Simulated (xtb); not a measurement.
# Si2PNH8 (SMILES N[SiH]([SiH3])P): GFN2-xTB

Aim: the energy change on altering one bond length of Si2PNH8 at GFN2-xTB, from 2 runs. 

The results are computed with xtb 6.7.1.

4 further runs of the same task are left out: 2 for a known fault of the program, 2 set aside as unsound or not needed.

### Step 1. Starting point

The species is Si2PNH8 (12 atoms), meant as a singlet with charge 0. SMILES: `N[SiH]([SiH3])P`. Geometry: relaxed at GFN2-xTB. This is one conformer, not always the lowest.

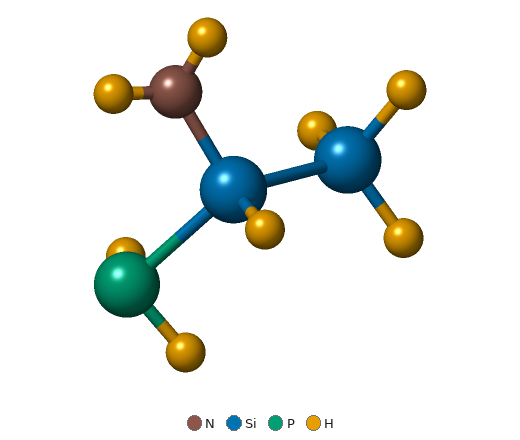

Viewed from a chosen angle; nitrogen brown, silicon blue, phosphorus teal, hydrogen amber.

### Step 2. Energy and forces at GFN2-xTB

start.xyz reads:

```xyz
12

N     -1.053600     1.310500     0.842550
Si     0.365570     0.431390     0.400670
Si     0.073400    -0.263630    -1.795510
P      0.475090    -1.155920     1.991800
H     -1.327650     2.116010     0.305060
H     -1.256750     1.460470     1.818710
H      1.625110     1.189830     0.605970
H     -1.076020    -1.154030    -1.984950
H     -0.125500     0.876620    -2.695290
H      1.241450    -0.994050    -2.297200
H      1.522500    -1.827730     1.392180
H     -0.463610    -1.989460     1.416010
```

Started as:

```
$ xtb start.xyz --json --grad | tee run.log
```

The log of the run:

```text
* xtb version 6.7.1
[...]
          :  # basis functions                  42          :
[...]
          :  # electrons                        26          :
[...]
          :  Hamiltonian                  GFN2-xTB          :
[...]
          :  net charge                          0          :
          :  unpaired electrons                  0          :
[...]
   *** convergence criteria satisfied after 14 iterations ***
[...]
         ::                     SUMMARY                     ::
         :::::::::::::::::::::::::::::::::::::::::::::::::::::
         :: total energy             -12.974098190701 Eh    ::
         :: gradient norm              0.000509552036 Eh/a0 ::
         :: HOMO-LUMO gap              4.031633275703 eV    ::
         ::.................................................::
         :: SCC energy               -13.096976706428 Eh    ::
         :: -> isotropic ES            0.033773099095 Eh    ::
         :: -> anisotropic ES          0.000082110115 Eh    ::
         :: -> anisotropic XC          0.003907688926 Eh    ::
         :: -> dispersion             -0.008569856622 Eh    ::
         :: repulsion energy           0.122878515727 Eh    ::
         :: add. restraining           0.000000000000 Eh    ::
         :: total charge               0.000000000000 e     ::
         :::::::::::::::::::::::::::::::::::::::::::::::::::::
[...]
        13        2.0000           -0.3613570              -9.8330 (HOMO)
        14                         -0.2131972              -5.8014 (LUMO)
[...]
     #   Z          covCN         q      C6AA      α(0)
     1   7 N        2.542    -0.410    30.680     8.226
     2  14 Si       3.599     0.420   100.106    19.217
     3  14 Si       3.692     0.377   100.289    19.182
     4  15 P        2.883    -0.323   175.568    23.810
     5   1 H        0.861     0.144     1.440     1.880
     6   1 H        0.861     0.161     1.327     1.804
     7   1 H        0.912    -0.092     5.307     3.603
     8   1 H        0.918    -0.093     5.316     3.606
     9   1 H        0.918    -0.110     5.931     3.809
    10   1 H        0.918    -0.110     5.930     3.809
    11   1 H        0.977     0.011     2.867     2.646
    12   1 H        0.977     0.024     2.663     2.550
[...]
     #   Z sym  total        # sym  WBO       # sym  WBO       # sym  WBO
 ---------------------------------------------------------------------------
     1   7 N    3.202 --     2 Si   1.167     5 H    0.972     6 H    0.959
     2  14 Si   3.832 --     1 N    1.167     4 P    0.895     7 H    0.860
                             3 Si   0.792
     3  14 Si   3.620 --    10 H    0.902     9 H    0.901     8 H    0.899
                             2 Si   0.792
     4  15 P    3.025 --    11 H    0.989    12 H    0.984     2 Si   0.895
     5   1 H    0.979 --     1 N    0.972
     6   1 H    0.973 --     1 N    0.959
     7   1 H    0.991 --     2 Si   0.860
     8   1 H    0.991 --     3 Si   0.899
     9   1 H    0.988 --     3 Si   0.901
    10   1 H    0.987 --     3 Si   0.902
    11   1 H    1.000 --     4 P    0.989
[...]
molecular dipole:
                 x           y           z       tot (Debye)
 q only:       -0.193       0.757      -0.819
   full:       -0.173       0.679      -0.480       2.159
molecular quadrupole (traceless):
[...]
          | TOTAL ENERGY              -12.974098190701 Eh   |
          | GRADIENT NORM               0.000509552036 Eh/α |
          | HOMO-LUMO GAP               4.031633275703 eV   |
           -------------------------------------------------
[...]
```

Standard error:

```text
normal termination of xtb
```

Run time: 0.038 s. Hardware: 1 thread of Intel Xeon Platinum 8375C at 2.90GHz (Ice Lake), shared host.

### Step 3. The distorted shape: energy and one-electron properties at GFN2-xTB

input.inp reads:

```
$chrg 0
$spin 0
$end
```

mol.sdf reads:

```

     RDKit          3D

 12 10  0  0  0  0  0  0  0  0999 V2000
    0.0958    2.2009    1.0320 N   0  0  0  0  0  0  0  0  0  0  0  0
    1.5150    1.3218    0.5901 Si  0  0  2  0  0  4  0  0  0  0  0  0
    1.2228    0.6268   -1.6061 Si  0  0  0  0  0  3  0  0  0  0  0  0
    1.6245   -0.2655    2.1812 P   0  0  0  0  0  0  0  0  0  0  0  0
   -0.1782    3.0064    0.4945 H   0  0  0  0  0  0  0  0  0  0  0  0
   -0.1073    2.3509    2.0082 H   0  0  0  0  0  0  0  0  0  0  0  0
    2.7745    2.0802    0.7954 H   0  0  0  0  0  0  0  0  0  0  0  0
   -1.0760   -1.1540   -1.9849 H   0  0  0  0  0 15  0  0  0  0  0  0
    1.0239    1.7670   -2.5058 H   0  0  0  0  0  0  0  0  0  0  0  0
    2.3909   -0.1036   -2.1078 H   0  0  0  0  0  0  0  0  0  0  0  0
    2.6719   -0.9373    1.5816 H   0  0  0  0  0  0  0  0  0  0  0  0
    0.6858   -1.0991    1.6055 H   0  0  0  0  0  0  0  0  0  0  0  0
  2  1  1  0
  3  2  1  0
  4  2  1  0
  5  1  1  0
  6  1  1  0
  2  7  1  6
  9  3  1  0
 10  3  1  0
 11  4  1  0
 12  4  1  0
M  CHG  2   3  -1   8   1
M  END
$$$$
```

Started as:

```
$ xtb mol.sdf --vfukui --gfn2 -v --input input.inp -P 1 > xtb.out 2> xtb.err
```

The log of the run:

```text
* xtb version 6.7.1
[...]
          :  # basis functions                  42          :
[...]
          :  # electrons                        26          :
[...]
          :  Hamiltonian                  GFN2-xTB          :
[...]
          :  net charge                          0          :
          :  unpaired electrons                  0          :
[...]
   *** convergence criteria satisfied after 18 iterations ***
[...]
         ::                     SUMMARY                     ::
         :::::::::::::::::::::::::::::::::::::::::::::::::::::
         :: total energy             -12.860891956601 Eh    ::
         :: gradient norm              0.040197735910 Eh/a0 ::
         :: HOMO-LUMO gap              1.073158885978 eV    ::
         ::.................................................::
         :: HOMO orbital eigv.        -9.416745136838 eV    ::
         :: LUMO orbital eigv.        -8.343586250860 eV    ::
         ::.................................................::
         :: SCC energy               -12.974717309425 Eh    ::
         :: -> isotropic ES            0.042944185988 Eh    ::
         :: -> anisotropic ES         -0.002605554826 Eh    ::
         :: -> anisotropic XC          0.003055949881 Eh    ::
         :: -> dispersion             -0.009764073459 Eh    ::
         :: repulsion energy           0.113825352824 Eh    ::
         :: add. restraining           0.000000000000 Eh    ::
         :: total charge               0.000000000000 e     ::
[...]
        13        2.0000           -0.3460590              -9.4167 (HOMO)
        14                         -0.3066212              -8.3436 (LUMO)
[...]
     #   Z          covCN         q      C6AA      α(0)
     1   7 N        2.542    -0.407    30.601     8.215
     2  14 Si       3.599     0.420   100.097    19.217
     3  14 Si       2.775     0.419   178.074    29.301
     4  15 P        2.883    -0.307   174.776    23.756
     5   1 H        0.861     0.147     1.424     1.869
     6   1 H        0.861     0.165     1.304     1.788
     7   1 H        0.912    -0.072     4.692     3.388
     8   1 H        0.000    -0.269    44.304    12.171
     9   1 H        0.918    -0.072     4.668     3.379
    10   1 H        0.918    -0.072     4.665     3.378
    11   1 H        0.977     0.008     2.918     2.669
    12   1 H        0.977     0.040     2.448     2.445
[...]
     #   Z sym  total        # sym  WBO       # sym  WBO       # sym  WBO
 ---------------------------------------------------------------------------
     1   7 N    3.211 --     2 Si   1.170     5 H    0.971     6 H    0.959
     2  14 Si   3.907 --     1 N    1.170     4 P    0.895     7 H    0.851
                             3 Si   0.790
     3  14 Si   3.469 --    10 H    0.889     9 H    0.888     2 Si   0.790
                             8 H    0.777
     4  15 P    3.028 --    11 H    0.989    12 H    0.982     2 Si   0.895
     5   1 H    0.978 --     1 N    0.971
     6   1 H    0.972 --     1 N    0.959
     7   1 H    0.981 --     2 Si   0.851
     8   1 H    0.914 --     3 Si   0.777
     9   1 H    0.995 --     3 Si   0.888
    10   1 H    0.994 --     3 Si   0.889
    11   1 H    1.000 --     4 P    0.989
[...]
molecular dipole:
                 x           y           z       tot (Debye)
 q only:        0.868       1.554      -0.433
   full:        0.977       1.535      -0.150       4.640
molecular quadrupole (traceless):
[...]
          | TOTAL ENERGY              -12.860891956601 Eh   |
          | GRADIENT NORM               0.040197735910 Eh/α |
          | HOMO-LUMO GAP               1.073158885978 eV   |
           -------------------------------------------------
[...]
```

Standard error:

```text
normal termination of xtb
```

Wall time 0.067 s (1 thread of Intel Xeon Platinum 8375C at 2.90GHz (Ice Lake), shared host).

Atomic charges (e):

```
atom  Mulliken
  N1    -0.407
 Si2    +0.420
 Si3    +0.419
  P4    -0.307
  H5    +0.147
  H6    +0.165
  H7    -0.072
  H8    -0.269
  H9    -0.072
 H10    -0.072
 H11    +0.008
 H12    +0.040
```

### Step 4. Summary of results

At GFN2-xTB:

| quantity | value |
| --- | --- |
| first shape: total energy | -12.97410 Eh |
| first shape: dipole moment | 2.16 D |
| first shape: HOMO energy | -9.83 eV |
| first shape: LUMO energy | -5.80 eV |
| first shape: HOMO–LUMO gap | 4.03 eV |
| first shape: dispersion energy | -22.50 kJ/mol |
| first shape: largest force on an atom | 0.015 eV/Å |
| first shape: mean polarisability (D4 model) | 94.1 bohr³ |
| distorted shape: total energy | -12.86089 Eh |
| distorted shape: dipole moment | 4.64 D |
| distorted shape: HOMO energy | -9.42 eV |
| distorted shape: LUMO energy | -8.34 eV |
| distorted shape: HOMO–LUMO gap | 1.07 eV |
| distorted shape: dispersion energy | -25.64 kJ/mol |
| distorted shape: mean polarisability (D4 model) | 111.6 bohr³ |
| energy change with the Si3–H8 bond stretched from 1.466 to 2.932 Å | 3.080 eV |

**Reading.** With the Si3–H8 bond stretched from 1.466 to 2.932 Å the energy rises by 3.08 eV (297 kJ/mol).
